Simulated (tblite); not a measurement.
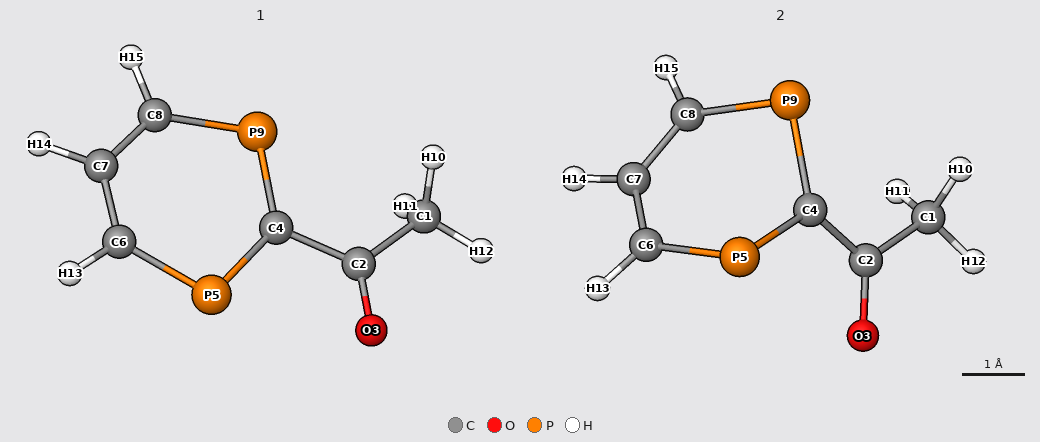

Two geometries of C₆H₆OP₂, drawn at one scale. One is the start of a relaxation, the other its converged end. Style: ball-and-stick. Shown at a tilt.

All numbers below come from GFN2-xTB geometry optimisation, gas phase in tblite. 

### Which geometry has the lower energy?

Structure 1 is the relaxed one. The largest moves after the best rigid fit, 1.26 Å, are those of P5 and P9. By element the largest moves are P 1.26 Å, H 1.10 Å, C 0.81 Å, O 0.68 Å. Some distances before and after: P5–C6 1.848 → 1.737 Å, C8–P9 1.839 → 1.732 Å, C4–P5 1.859 → 1.754 Å, C4–P9 1.843 → 1.744 Å. Bond angles that change, for instance: P5–C4–P9 113.3° → 130.9°, C2–C4–P5 121.7° → 109.4°, C4–P9–C8 96.0° → 103.0°. Groups turn about C4–P5 by about 70°, C4–P9 by about 70°, P5–C6 by about 30°. Over 77 geometry steps the energy falls by 217.5 kJ/mol. The run took 0.62 s on 1 thread of Arm Neoverse V1, with other jobs on the host.
